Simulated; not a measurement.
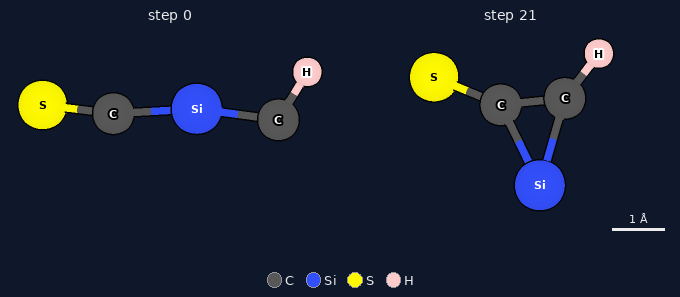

The structure of C2HSSi (multiplicity 2) before (left) and after (right) a relaxation, at one scale.

The picture is a ball-and-stick view, seen at a tilt.

All numbers below come from an electronic-structure code, UKS PBE0-D4/def2-TZVP.

Input file:
```yaml
crystal:
  periodic: [false, false, false]
  atoms:
    - {symbol: C, position_ang: [-0.641030, 1.824460, -0.274890]}
    - {symbol: Si, position_ang: [-0.020500, 0.226140, -0.095050]}
    - {symbol: C, position_ang: [0.562790, -1.435720, -0.217530]}
    - {symbol: S, position_ang: [0.944470, -2.971680, -0.071270]}
    - {symbol: H, position_ang: [-0.845720, 2.356800, 0.658740]}
basis:
  gaussian: {orbitals: def2-TZVP}
magnetization: {spin_polarized: true, initial_magnetization: 1}
hamiltonian: {xc: pbe0, dispersion: d4}
relax: {f_tol: 0.005, max_steps: 200}
```

Run as
```bash
dft run in.yaml --threads 2 --pin off --events-out ev --progress --plain --max-ram 4352MiB
```

Q: Summarise the run.

A: The energy falls by 3.639 eV in 20 accepted moves (21 points after the start). The largest force component goes from 1.8 to 0.0012 eV/Å. The line search rejected the trial step at point 14 of the run, counted from 0. Si2 moves most after the best rigid fit: 1.55 Å. Largest moves by element: Si 1.55 Å, C 1.22 Å, H 1.19 Å, S 1.18 Å. Near-neighbour distances that change, for instance: C1–C3 3.476 → 1.362 Å, Si2–C3 1.766 → 1.931 Å, C1–Si2 1.724 → 1.768 Å, C3–S4 1.589 → 1.606 Å. New bonds form, among them: C1–C3 (3.48 → 1.36 Å). Bond angles that change, for instance: C1–Si2–C3 169.9° → 42.9°, Si2–C1–H5 115.4° → 155.6°, Si2–C3–S4 169.3° → 143.5°. Cost: 2.2 min on 2 threads of Arm Neoverse V1 (shared host).
